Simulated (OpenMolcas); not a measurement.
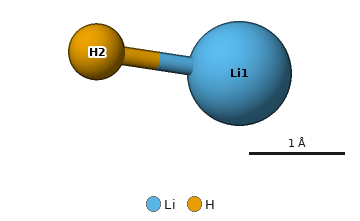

**Figure 1.** The structure (ball-and-stick view, seen at a tilt; atoms are numbered from 1 in the order of the input). Sticks mark near contacts. Bond lengths as drawn: H–Li 1.60 Å.

# Run report: LiH, single-point calculation (part 1 of 2)

LiH, multiplicity 3, computed with CASPT2/cc-pVTZ (OpenMolcas 26.06).

The geometry is that of the parent species in another charge or spin state.

Output
```
--- Start Module: gateway ---

                                              &GATEWAY

                       available to each process: 1.9 GB of memory, 1 thread

 Basis Set     1 Label: LI.CC-PVTZ
 Basis set is read from library:.
 basistype.tbl is not found

 Basis Set     2 Label: H.CC-PVTZ
 Basis set is read from library:.
 basistype.tbl is not found

++    Symmetry information:
      ---------------------

                    Character Table for C1

                             E
                    a        1  x, y, xy, Rz, z, xz, Ry, yz, Rx, I
--

++    Basis set information:
      ----------------------

      Basis set label: LI.CC-PVTZ.........

      Electronic valence basis set:
      ------------------
      Associated Effective Charge   3.000000 au
      Associated Actual Charge      3.000000 au
      Nuclear Model: Point charge

      Shell  nPrim  nBasis  Cartesian Spherical Contaminant
         s      11       4        X
         p       5       3        X
         d       2       2                 X
         f       1       1                 X

      Basis set label: H.CC-PVTZ.........

      Electronic valence basis set:
      ------------------
      Associated Effective Charge   1.000000 au
      Associated Actual Charge      1.000000 au
      Nuclear Model: Point charge

      Shell  nPrim  nBasis  Cartesian Spherical Contaminant
         s       5       3        X
         p       2       2        X
         d       1       1                 X
--

++    Molecular structure info:
      -------------------------

                    ************************************************
                    **** Cartesian Coordinates / bohr, angstrom ****
                    ************************************************

     Center  Label                x              y              z                     x              y              z
        1      LI1              0.000000       0.000000       0.000000              0.000000       0.000000       0.000000
        2      H2               0.000000       0.000000       3.015436              0.000000       0.000000       1.595700
--

            Nuclear Potential Energy              0.99488101 au

--- Stop Module: gateway /rc=_RC_ALL_IS_WELL_ ---

--- Start Module: seward ---

                                              &SEWARD

                       available to each process: 1.9 GB of memory, 1 thread

               SEWARD will generate:
                  Multipole Moment integrals up to order  2
                  Kinetic Energy integrals
                  Nuclear Attraction integrals (point charge)
                  One-Electron Hamiltonian integrals
                  Velocity integrals
                  Orbital angular momentum around (  0.0000   0.0000   0.3788 )
                  Velocity quadrupole around (  0.0000   0.0000   0.3788 )
                  Two-Electron Repulsion integrals

                   Integrals are discarded if absolute value <: 1.00E-14
                   Integral cutoff threshold is set to       <: 1.00E-16

            Nuclear Potential Energy              0.99488101 au

      Basis set specifications :
      Symmetry species         a
      Basis functions           44

--- Stop Module: seward /rc=_RC_ALL_IS_WELL_ ---

--- Start Module: rasscf ---

                                              &RASSCF

                       available to each process: 1.9 GB of memory, 1 thread

      Header of the ONEINT file:
      --------------------------

      OrdInt status: non-squared

      Cartesian coordinates in angstrom:
      -----------------------------------------------------
      No.  Label        X            Y            Z
      -----------------------------------------------------
       1   LI1        0.00000000   0.00000000   0.00000000
       2   H2         0.00000000   0.00000000   1.59570000
      -----------------------------------------------------
      Nuclear repulsion energy =    0.99488101

++    Wave function specifications:
      -----------------------------

      Number of closed shell electrons           2
      Number of electrons in active shells       2
      Max number of holes in RAS1 space          0
      Max nr of electrons in RAS3 space          0
      Number of inactive orbitals                1
      Number of active orbitals                  5
      Number of secondary orbitals              38
      Spin quantum number                      1.0
      State symmetry                             1
--

++    Orbital specifications:
      -----------------------

      Symmetry species                           1
                                                 a
      Frozen orbitals                            0
      Inactive orbitals                          1
      Active orbitals                            5
      RAS1 orbitals                              0
      RAS2 orbitals                              5
      RAS3 orbitals                              0
      Secondary orbitals                        38
      Deleted orbitals                           0
      Number of basis functions                 44
--

++    CI expansion specifications:
      ----------------------------

      Number of CSFs                            10
      Number of determinants                    10
      Number of root(s) required                 1
      Root chosen for geometry opt.              1
      CI root used                               1

      highest root included in the CI            1
      max. size of the explicit Hamiltonian     10
--

++    Optimization specifications:
      ----------------------------

      RASSCF algorithm: Conventional
      Maximum number of macro iterations       200
      Maximum number of SX iterations          100
      Threshold for RASSCF energy            1.000E-08
      Threshold for max MO rotation          1.000E-01
      Threshold for max BLB element          1.000E-04
      Level shift parameter                  5.000E-01
      Make Quasi-Newton update
--

      The MO-coefficients are taken from the file:
      step2.RasOrb
      Title: RASSCF average (pseudo-natural) orbitals

      Total molecular charge    0.00

      ************************************************************************************************************************
      *                                            Wave function control section                                             *
      ************************************************************************************************************************

                                         RASSCF iterations: Energy and convergence statistics
                                         ----------------------------------------------------

          iter iter root      energy       change     param      element    value   shift minimum  type update hh:mm:ss
 Nr of preliminary CI iterations:   1
 ###############################################################################
 ###    WARNING: Problems in orbital optimization.                           ###
 ###############################################################################
  Warning: In symmetry  1, orbital p=   4 has diagonal density matrix element D(p,p) close to zero. D(p,p)=  2.792141E-14
  Warning: In symmetry  1, orbital p=   5 has diagonal density matrix element D(p,p) close to zero. D(p,p)=  2.792141E-14
  Warning: In symmetry  1, orbital p=   6 has diagonal density matrix element D(p,p) close to zero. D(p,p)=  6.659252E-22
        1   1    4    1    -7.90255462    0.00E+00   1.62E-05    3  41 1  6.77E-05   0.50   0.00    SX    NO    0:00:00
 ###############################################################################
 ###    WARNING: Problems in orbital optimization.                           ###
 ###############################################################################
  Warning: In symmetry  1, orbital p=   4 has diagonal density matrix element D(p,p) close to zero. D(p,p)=  6.011708E-11
  Warning: In symmetry  1, orbital p=   5 has diagonal density matrix element D(p,p) close to zero. D(p,p)=  6.004645E-11
  Warning: In symmetry  1, orbital p=   6 has diagonal density matrix element D(p,p) close to zero. D(p,p)=  6.811427E-20
        2   1    2    1    -7.90255462   -3.46E-09  -6.88E-06    2  35 1  1.52E-05   0.50   0.00    SX    NO    0:00:00
 ###############################################################################
 ###    WARNING: Problems in orbital optimization.                           ###
 ###############################################################################
  Warning: In symmetry  1, orbital p=   4 has diagonal density matrix element D(p,p) close to zero. D(p,p)=  5.977486E-11
  Warning: In symmetry  1, orbital p=   5 has diagonal density matrix element D(p,p) close to zero. D(p,p)=  6.066083E-11
  Warning: In symmetry  1, orbital p=   6 has diagonal density matrix element D(p,p) close to zero. D(p,p)=  6.773573E-20
        3   1    2    1    -7.90255462   -1.55E-13   1.65E-05    2  35 1  1.52E-05   0.50   0.00    SX    NO    0:00:00
 ###############################################################################
 ###    WARNING: Problems in orbital optimization.                           ###
 ###############################################################################
  Warning: In symmetry  1, orbital p=   4 has diagonal density matrix element D(p,p) close to zero. D(p,p)=  5.941856E-11
  Warning: In symmetry  1, orbital p=   5 has diagonal density matrix element D(p,p) close to zero. D(p,p)=  6.260533E-11
  Warning: In symmetry  1, orbital p=   6 has diagonal density matrix element D(p,p) close to zero. D(p,p)=  6.771183E-20
        4   1    2    1    -7.90255462   -9.73E-13  -4.00E-05    2  35 1  1.52E-05   0.50   0.00    SX    NO    0:00:00
      Convergence after  4 iterations
        5   1    2    1    -7.90255462   -5.58E-12  -4.00E-05    2  35 1  1.52E-05   0.50   0.00    SX    NO    0:00:00

      ************************************************************************************************************************
                                                      Wave function printout:
                       occupation of active orbitals, and spin coupling of open shells (u,d: Spin up or down)
      ************************************************************************************************************************

      Note: transformation to natural orbitals
      has been made, which may change the order of the CSFs.

      printout of CI-coefficients larger than  0.05 for root  1
      energy=      -7.902555
      conf/sym  11111     Coeff  Weight
             1  uu000   1.00000 1.00000

      Natural orbitals and occupation numbers for root  1
      sym 1:   1.000000   1.000000   0.000000   0.000000   0.000000

      ************************************************************************************************************************
      *                                                    Final results                                                     *
      ************************************************************************************************************************

++    Final optimization conditions:
      ------------------------------
```

Cost: the OpenMolcas run behind this (2 atoms in its input) needed 2.1 s (wall time) on one thread of Arm Neoverse V1. Command: `pymolcas step4.input > step4.log`. The host was shared, so the time is rough.
